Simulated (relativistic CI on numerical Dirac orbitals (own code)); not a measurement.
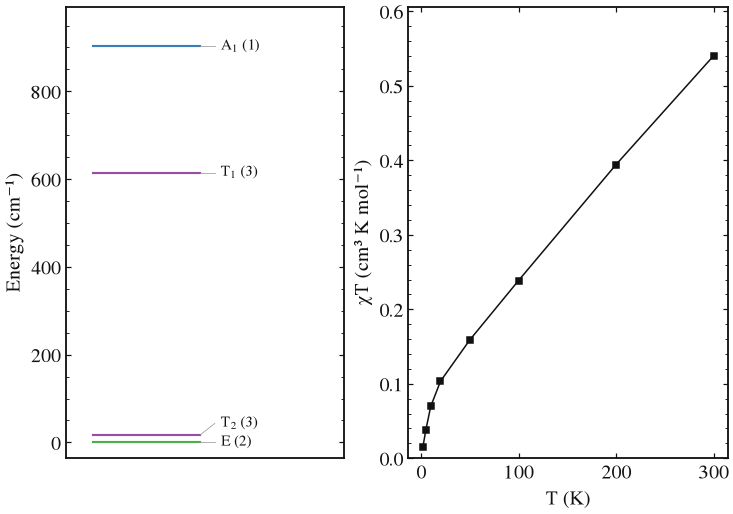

Mn⁵⁺ (3d²) in a field of Oh symmetry with 10Dq = 26,850 cm⁻¹. Labels give the double-group representation and, in brackets, the degeneracy; the lowest 4 of 20 levels are drawn. Computed by relativistic CI on Dirac orbitals, KLI exchange-only orbitals, Breit term, model QED, valence Slater integrals scaled by 0.75 (in-house radial CI code). One open-shell configuration in a parametric field without covalency; powder susceptibility by Van Vleck's formula.

Q: What are the ground level and the first gap?

A: The free ion's lowest level is ³F₂. The ground level is E, a doublet, with total spin S = 1.00 (from expectation values). The next level lies at 17 cm⁻¹ (T₂). The field lowers the ground state by 18,800 cm⁻¹ against the free ion. χT is 0.0153 cm³ K mol⁻¹ at 2 K, 0.159 at 50 K and 0.540 at 300 K, an effective moment of 2.08 μB at room temperature.
